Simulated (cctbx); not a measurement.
# Bonding in the diffraction of SrHfO₃

SrHfO₃, cubic, space group Pm3̄m (No. 221), with a = 4.157 Å. Static structure factors of the conventional cell, from a density by PBE in GPAW (a 550 eV cutoff and 5 × 5 × 5 k-points), are set against those of free spherical atoms at the same places. The geometry is the one relaxed with PBE. The right panel gives the relative changes of the structure factors for X-rays and for electrons, without the weakest reflections.

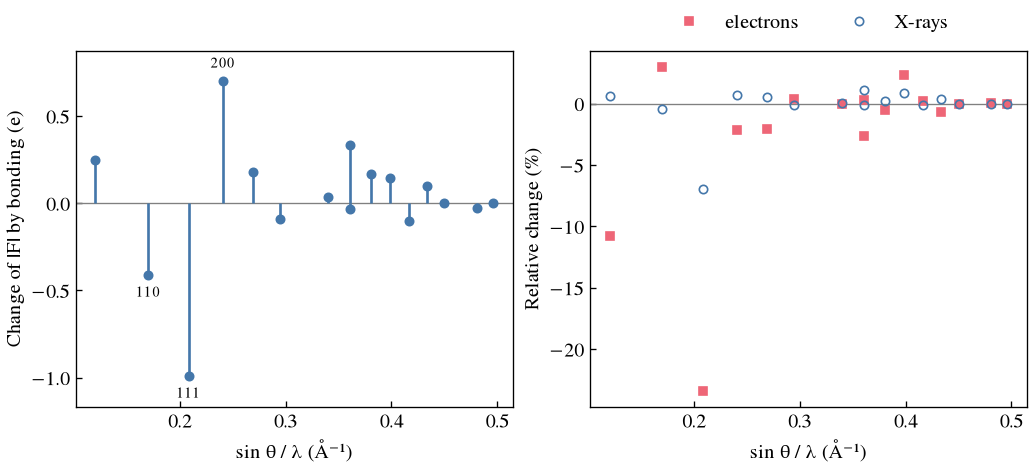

Among the reflections shown the largest change is on 111: |F| goes from 14.24 to 13.24 e, a change of −7.0 %. Past 0.34 Å⁻¹ no reflection shown changes by more than 0.34 e. Bonding rearranges the outer electrons, which are spread out and therefore scatter to small angles alone. Electrons feel the nuclei and the electrons together, and at low angles the two nearly cancel, so the same change of density weighs more: for electrons the structure factor of 111 changes by −23.4 %, for X-rays by −7.0 %.

| reflection | d (Å) | free atoms (e) | crystal (e) | change (e) |
| --- | --- | --- | --- | --- |
| 100 | 4.157 | 39.73 | 39.98 | 0.245 |
| 110 | 2.939 | 88.07 | 87.66 | −0.414 |
| 111 | 2.400 | 14.24 | 13.24 | −0.993 |
| 200 | 2.079 | 101.02 | 101.72 | 0.699 |
| 210 | 1.859 | 33.45 | 33.63 | 0.180 |
| 211 | 1.697 | 76.25 | 76.17 | −0.088 |
| 220 | 1.470 | 86.54 | 86.57 | 0.035 |
| 221 | 1.386 | 29.67 | 29.63 | −0.034 |

Whether SrHfO₃ takes this structure at room conditions isn't tested here.

Unless a measurement is named, the values are calculated.

Wall times in the study that this comes from, which may hold more runs than are used here (SrHfO3), on shared hosts:

| program | run | level | atoms | k-mesh | cutoff | hardware | wall time |
| --- | --- | --- | --- | --- | --- | --- | --- |
| GPAW | SCF and density | PBE | 5 | 5×5×5 | 550 eV | 4 MPI ranks of Arm Neoverse V1 | 9.8 s |
| cctbx | structure factors | – | – | – | – | 1 thread of Arm Neoverse V1 | 0.38 s |

Each time is that of one step. Some steps read the files of earlier runs, which need not all be listed here.
